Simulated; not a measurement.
The system is W wire along [110], 8 atoms a period.

The structure is that after relaxation.

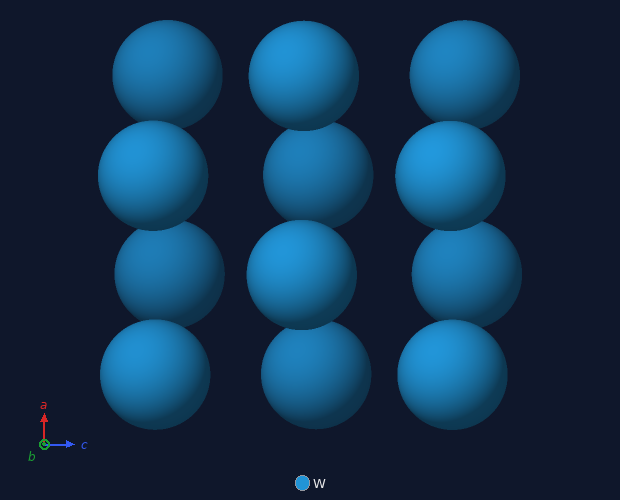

The structure (tungsten blue). Some periodic images of atoms are drawn too.

The cell holds 8 atoms: 8 W. Cell: a = 11.555 Å, b = 9.042 Å, c = 4.535 Å, α = 90.0°, β = 90.0°, γ = 90.0°. Vacuum lies along a and b. The structure's axis is c.

```
W
1.0
    11.55500    0.00000    0.00000
     0.00000    9.04200    0.00000
     0.00000    0.00000    4.53475
W
8
Direct
  0.30416 0.58786 0.00000
  0.43501 0.38255 0.00000
  0.56499 0.61740 0.00000
  0.69584 0.41209 0.00000
  0.30416 0.41209 0.50000
  0.43501 0.61740 0.50000
  0.56499 0.38255 0.50000
  0.69584 0.58786 0.50000
```

Level of theory: DFT PBE, plane waves, PAW; relaxation at a fixed period. Run with stretch 1.03, cutoff 420 eV, 1×1×14 k-mesh, smearing width 0.05 eV. Values taken over the cell's volume include its vacuum. Spin-orbit coupling is left out.

Q: Predict the electronic bands.

An even count of 112 valence electrons could fill 56 bands, but bands overlap in energy here, so the system is a metal. Of the bands kept, 2 cross the Fermi level on this path.

Electronic bands along the path, in eV, zero at the Fermi level:

| point | band 53 | band 54 | band 55 | band 56 | band 57 | band 58 | band 59 | band 60 |
| --- | --- | --- | --- | --- | --- | --- | --- | --- |
| Γ | -0.56 | -0.51 | -0.34 | -0.27 | -0.14 | 0.21 | 0.68 | 0.76 |
| Z | -0.54 | -0.54 | -0.13 | -0.13 | 0.12 | 0.12 | 0.92 | 0.92 |

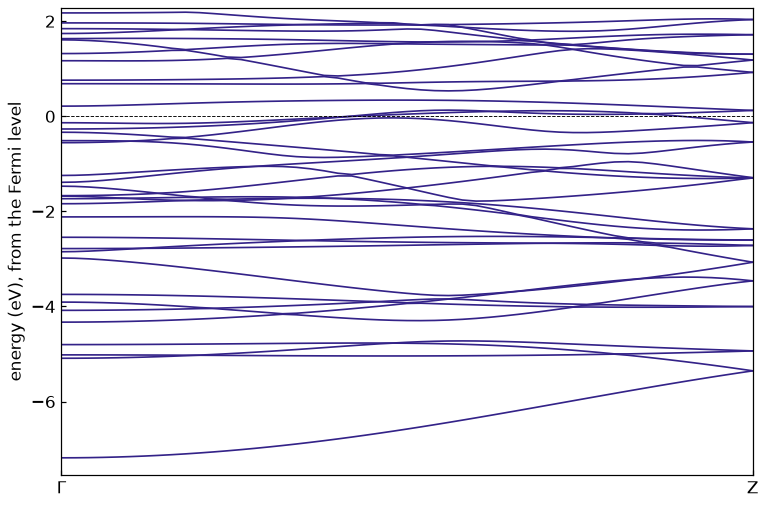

Electronic bands along the path.

Run time: 23 s on 8 threads of Arm Neoverse V1, shared host (relaxation of atoms and bands, PBE, W, 8 atoms, k-mesh 1×1×14, cutoff 420 eV).

[Logs are printed without paths, hosts, clocks, repeated set-up lines and the standing remarks that a program may print on its own settings, such as how far it seeks lower states.]

[Hosts, paths, dates, database ids (printed as entryN), source tags and the programs' standing remarks are cut or masked in the printed files.]
